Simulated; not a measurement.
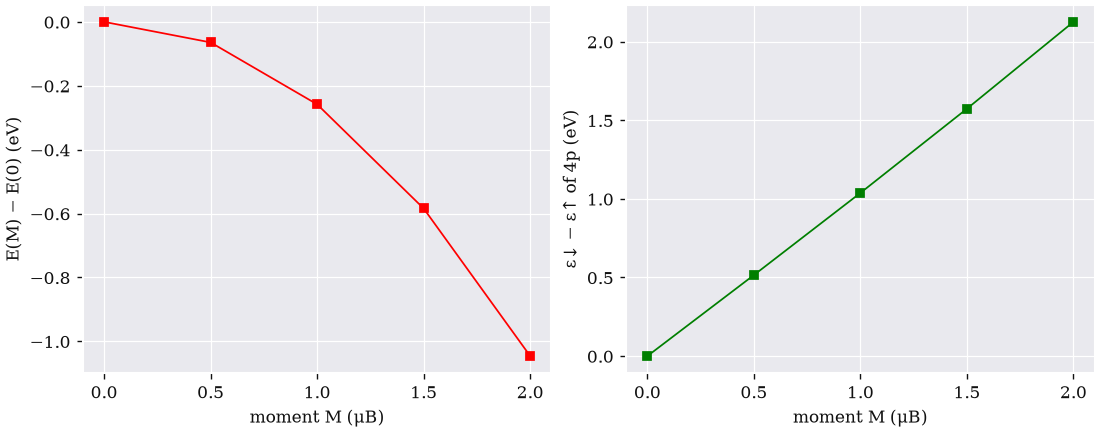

For Br³⁺ in [Ar] 3d10 4s2 4p2, the spin moment of the 4p shell is fixed at a series of values. The calculation used the in-house radial solver at this level: scalar-relativistic Kohn-Sham, LDA (Slater exchange, Perdew-Wang correlation), spin-polarised, spherical densities, finite nucleus. The plot shows the energy and the exchange splitting.

What is the spin-polarisation energy, and which exchange integral follows?

Answer. The energy falls with the moment, to −1.05 eV at M = 2 μB, the largest moment run, in line with Hund's first rule (at fractional spins the functional's fractional-spin error adds to the fall). A fit E = −I M²/4 gives an exchange integral I of about 1.0 eV, and the exchange splitting grows nearly in proportion to M, to 2.13 eV (1.1 eV per μB).

Cost: 5 timed runs behind this took 0.14 to 0.16 s of wall time each (median 0.15 s), on one thread (processor not recorded).
